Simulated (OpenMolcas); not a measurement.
**A workflow on C8H10O (4-ethylphenol)**

Wanted: the energy (HF/ANO-XS-VDZ), then the energy (CASSCF(10,10)/ANO-XS-VDZ), then the energy (CASPT2(10,10)/ANO-XS-VDZ) of C8H10O (4-ethylphenol). 

The results are computed with OpenMolcas 26.06.

## Step 1: Starting point

C8H10O: 19 atoms, total charge 0, spin state singlet. As SMILES, `CCc1ccc(O)cc1`. The coordinates come from a GFN2-xTB relaxation. This is one conformer, not always the lowest.

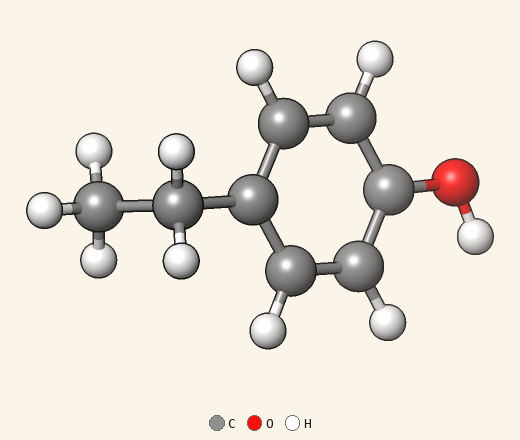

Viewed from a chosen angle; carbon grey, oxygen red, hydrogen white.

## Step 2: A single-point energy at HF/ANO-XS-VDZ (DKH2, RICD fitting) (run 1)

The input, step1.input:

```
* C8H10O Hartree-Fock
&GATEWAY
COORD
19
angstrom
C        1.918730      -1.171270      -1.564820
C        1.937570      -0.439480      -0.221190
C        0.548780      -0.027830       0.177510
C        0.032220       1.199700      -0.211340
C       -1.258590       1.567870       0.121750
C       -2.061850       0.703370       0.853770
O       -3.338330       1.023720       1.208190
C       -1.556470      -0.532050       1.244730
C       -0.266390      -0.886430       0.906020
H        1.513560      -0.525850      -2.340940
H        1.296040      -2.060770      -1.501560
H        2.924670      -1.470110      -1.850880
H        2.576280       0.442620      -0.301540
H        2.360500      -1.098000       0.540220
H        0.646810       1.882760      -0.780310
H       -1.645670       2.531070      -0.186100
H       -3.555640       1.903070       0.876820
H       -2.189710      -1.194950       1.812890
H        0.117510      -1.847440       1.216780
BASIS = ANO-XS-VDZ
GROUP = NoSym
RICD
&SEWARD
RELATIVISTIC = R02E00
&SCF
PRORBITALS = 0
```

Launch:

```bash
export MOLCAS_MEM=1860
pymolcas step1.input > step1.log
```

The log of the run:

```text
--- Start Module: gateway ---
[...]
--- Stop Module: gateway /rc=_RC_ALL_IS_WELL_ ---
--- Start Module: seward ---
[...]
      Basis functions          101
--- Stop Module: seward /rc=_RC_ALL_IS_WELL_ ---
[...]
--- Start Module: scf ---
[...]
       Convergence after  13 Iterations
[...]
::    Total SCF energy                               -383.6491997104
[...]
      Total spin, S                                     0.0000000000
[...]
      Total electronic charge=   66.000000
      Total            charge=   -0.000000
[...]
      Dipole Moment (debye):
      Origin of the operator (angstrom)=   -0.4734    0.1630    0.2660
                   X=  9.6782E-01               Y=  1.2007E+00               Z= -1.0313E+00           Total=  1.8552E+00
      Quadrupole Moment (debye*angstrom):
[...]
--- Stop Module: scf /rc=_RC_ALL_IS_WELL_ ---
[...]
```

Run time: 4.8 s. Hardware: 1 thread of Arm Neoverse V1, shared host; peak memory 0.084 GiB.

## Step 3: A single-point energy at CASSCF(10,10)/ANO-XS-VDZ (DKH2, RICD fitting) (run 2)

The input, step2.inp:

```
&GATEWAY
Coord
19
angstrom
C        1.918730      -1.171270      -1.564820
C        1.937570      -0.439480      -0.221190
C        0.548780      -0.027830       0.177510
C        0.032220       1.199700      -0.211340
C       -1.258590       1.567870       0.121750
C       -2.061850       0.703370       0.853770
O       -3.338330       1.023720       1.208190
C       -1.556470      -0.532050       1.244730
C       -0.266390      -0.886430       0.906020
H        1.513560      -0.525850      -2.340940
H        1.296040      -2.060770      -1.501560
H        2.924670      -1.470110      -1.850880
H        2.576280       0.442620      -0.301540
H        2.360500      -1.098000       0.540220
H        0.646810       1.882760      -0.780310
H       -1.645670       2.531070      -0.186100
H       -3.555640       1.903070       0.876820
H       -2.189710      -1.194950       1.812890
H        0.117510      -1.847440       1.216780
Basis = ANO-XS-VDZ
Group = NoSym
RICD
&SEWARD
Relativistic = R02E00
&RASSCF
FileOrb = $CurrDir/step1.ScfOrb
Spin = 1
Nactel = 10 0 0
Inactive = 28
Ras2 = 10
OrbListing = Nothing
OrbAppear = Compact
```

Launch:

```bash
export MOLCAS_MEM=1860
pymolcas step2.inp > step2.log
```

The log of the run:

```text
--- Start Module: gateway ---
[...]
--- Stop Module: gateway /rc=_RC_ALL_IS_WELL_ ---
--- Start Module: seward ---
[...]
      Basis functions          101
--- Stop Module: seward /rc=_RC_ALL_IS_WELL_ ---
[...]
--- Start Module: rasscf ---
[...]
      Number of active orbitals                 10
[...]
      Spin quantum number                      0.0
[...]
      Active orbitals                           10
[...]
      Number of CSFs                         19404
[...]
      Number of root(s) required                 1
[...]
 ###    WARNING: Large orbital rotation.                                     ###
 ###############################################################################
      Molecular orbital  36 of symmetry 1 MO space 2  weight is    0.353271
[...]
 ###    WARNING: Large orbital rotation.                                     ###
 ###############################################################################
      Molecular orbital  37 of symmetry 1 MO space 2  weight is    0.422809
[...]
 ###    WARNING: Large orbital rotation.                                     ###
 ###############################################################################
      Molecular orbital  38 of symmetry 1 MO space 2  weight is    0.448151
[...]
      Convergence after 19 iterations
[...]
      printout of CI-coefficients larger than  0.05 for root  1
      energy=    -383.774468
      conf/sym  1111111111     Coeff  Weight
             1  2222200000   0.93567 0.87547
            27  2222020000  -0.06537 0.00427
            28  22220ud000  -0.06849 0.00469
            29  2222002000  -0.09872 0.00975
            42  222ud20000  -0.06818 0.00465
            44  222ud02000   0.06825 0.00466
[...]
      Natural orbitals and occupation numbers for root  1
      sym 1:   1.984452   1.979026   1.960803   1.906669   1.908772   0.096482   0.089822   0.016909   0.037518   0.019547
      ************************************************************************************************************************
      *                                                    Final results                                                     *
[...]
::    RASSCF root number  1 Total energy:   -383.77446816
[...]
      Total electronic charge=   66.000000
      Total            charge=   -0.000000
[...]
      Dipole Moment (debye):
      Origin of the operator (angstrom)=   -0.4734    0.1630    0.2660
                   X=  1.0744E+00               Y=  1.2025E+00               Z= -1.0582E+00           Total=  1.9287E+00
      Quadrupole Moment (debye*angstrom):
[...]
--- Stop Module: rasscf /rc=_RC_ALL_IS_WELL_ ---
[...]
```

Wall time 13 s (1 thread of Arm Neoverse V1, shared host); peak memory 0.084 GiB.

## Step 4: The energy at CASPT2(10,10)/ANO-XS-VDZ (DKH2, RICD fitting, ipea shift 0.25 Eh, pt2 variant SS) (run 3)

The input, step3.inp:

```
&GATEWAY
Coord
19
angstrom
C        1.918730      -1.171270      -1.564820
C        1.937570      -0.439480      -0.221190
C        0.548780      -0.027830       0.177510
C        0.032220       1.199700      -0.211340
C       -1.258590       1.567870       0.121750
C       -2.061850       0.703370       0.853770
O       -3.338330       1.023720       1.208190
C       -1.556470      -0.532050       1.244730
C       -0.266390      -0.886430       0.906020
H        1.513560      -0.525850      -2.340940
H        1.296040      -2.060770      -1.501560
H        2.924670      -1.470110      -1.850880
H        2.576280       0.442620      -0.301540
H        2.360500      -1.098000       0.540220
H        0.646810       1.882760      -0.780310
H       -1.645670       2.531070      -0.186100
H       -3.555640       1.903070       0.876820
H       -2.189710      -1.194950       1.812890
H        0.117510      -1.847440       1.216780
Basis
ANO-XS-VDZ
Group
NoSym
RICD
&SEWARD
Relativistic
R02E00
&RASSCF
FileOrb
$CurrDir/step2.RasOrb
Spin
1
Nactel
10 0 0
Inactive
28
Ras2
10
OrbListing
Nothing
OrbAppear
Compact
&CASPT2
Imaginary
0.2
```

Launch:

```bash
export MOLCAS_MEM=1860
pymolcas step3.inp > step3.log
```

The log of the run:

```text
--- Start Module: gateway ---
[...]
--- Stop Module: gateway /rc=_RC_ALL_IS_WELL_ ---
[...]
      Basis functions          101
[...]
--- Start Module: rasscf ---
[...]
      Number of active orbitals                 10
[...]
      Spin quantum number                      0.0
[...]
      Active orbitals                           10
[...]
      Number of CSFs                         19404
[...]
      Number of root(s) required                 1
[...]
      Convergence after  6 iterations
[...]
      printout of CI-coefficients larger than  0.05 for root  1
      energy=    -383.774468
      conf/sym  1111111111     Coeff  Weight
             1  2222200000   0.93567 0.87547
            27  2222020000  -0.06534 0.00427
            28  22220ud000  -0.06847 0.00469
            29  2222002000  -0.09875 0.00975
            42  222ud20000  -0.06816 0.00465
            44  222ud02000   0.06823 0.00465
[...]
      Natural orbitals and occupation numbers for root  1
      sym 1:   1.984452   1.979026   1.960804   1.906671   1.908772   0.096482   0.089821   0.016909   0.037517   0.019547
      ************************************************************************************************************************
      *                                                    Final results                                                     *
[...]
::    RASSCF root number  1 Total energy:   -383.77446817
[...]
      Total electronic charge=   66.000000
      Total            charge=   -0.000000
[...]
      Dipole Moment (debye):
      Origin of the operator (angstrom)=   -0.4734    0.1630    0.2660
                   X=  1.0743E+00               Y=  1.2024E+00               Z= -1.0582E+00           Total=  1.9287E+00
      Quadrupole Moment (debye*angstrom):
[...]
--- Stop Module: rasscf /rc=_RC_ALL_IS_WELL_ ---
[...]
--- Start Module: caspt2 ---
[...]
      E2 (Variational):          -0.6760950135
      Total energy:            -384.4505631789
[...]
      Reference weight:           0.80016
[...]
::    CASPT2 Root  1     Total energy:   -384.45056318
[...]
--- Stop Module: caspt2 /rc=_RC_ALL_IS_WELL_ ---
[...]
```

Wall time 20 s (1 thread of Arm Neoverse V1, shared host); peak memory 0.084 GiB.

## Step 5: Outcome

| quantity | value |
| --- | --- |
| run 1, HF/ANO-XS-VDZ: total energy | -383.64920 Eh |
| run 1, HF/ANO-XS-VDZ: dipole moment | 1.86 D |
| run 1, HF/ANO-XS-VDZ: HOMO energy | -8.36 eV |
| run 1, HF/ANO-XS-VDZ: LUMO energy | 3.60 eV |
| run 1, HF/ANO-XS-VDZ: HOMO–LUMO gap | 11.96 eV |
| run 2, CASSCF(10,10)/ANO-XS-VDZ: total energy | -383.77447 Eh |
| run 2, CASSCF(10,10)/ANO-XS-VDZ: dipole moment (CASSCF density) | 1.93 D |
| run 3, CASPT2(10,10)/ANO-XS-VDZ: total energy | -384.45056 Eh |
| run 3, CASPT2(10,10)/ANO-XS-VDZ: dipole moment (CASSCF density) | 1.93 D |

In words: Mulliken charges (run 3, CASPT2(10,10)/ANO-XS-VDZ) of the CASSCF density run from -0.64 on O7 to +0.36 on H17.
